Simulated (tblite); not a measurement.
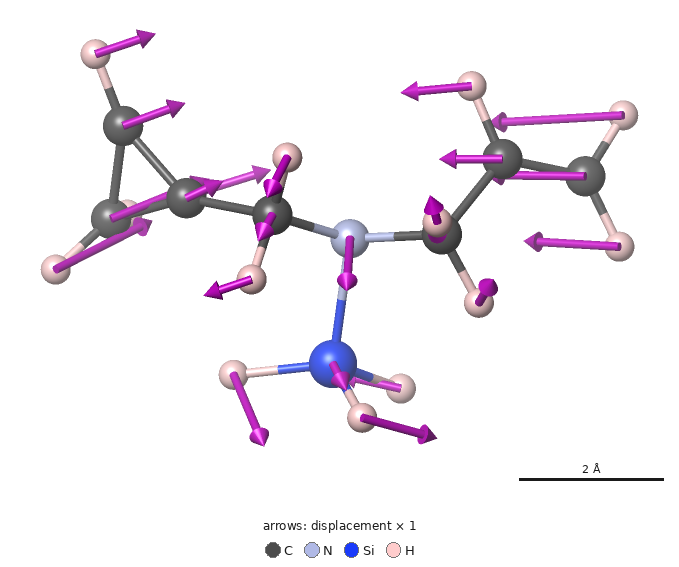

A relaxation of C7H13NSi. The starting structure is drawn; purple arrows show the displacements, at their true length. The two geometries are superimposed by the best rigid fit.

A ball-and-stick model, seen face on.

Method: GFN2-xTB geometry optimisation, gas phase (tblite). 

> Atoms of which element are displaced furthest, and by how much?

Hydrogen: up to 2.13 Å, against 1.53 Å for carbon.

> Describe the change and its energy.

The energy falls by 134.4 kJ/mol in 251 geometry steps. The largest moves after the best rigid fit, 2.13 Å, are those of H atoms. By element the largest moves are H 2.13 Å, C 1.53 Å, N 1.20 Å, Si 0.54 Å. Near-neighbour distances that change, for instance: N–Si 1.810 → 1.723 Å, C–C 1.372 → 1.300 Å, C–C 1.504 → 1.473 Å, H–Si 1.492 → 1.463 Å. Among the angles between lasting bonds that change: C–C–C 158.4° → 142.6°, C–N–Si 104.8° → 120.4°, C–C–C 138.4° → 153.1°. Among other motions, torsion angles change about C–C by about 30°. Cost: 2.4 s on 1 thread of Arm Neoverse V1 (shared host).
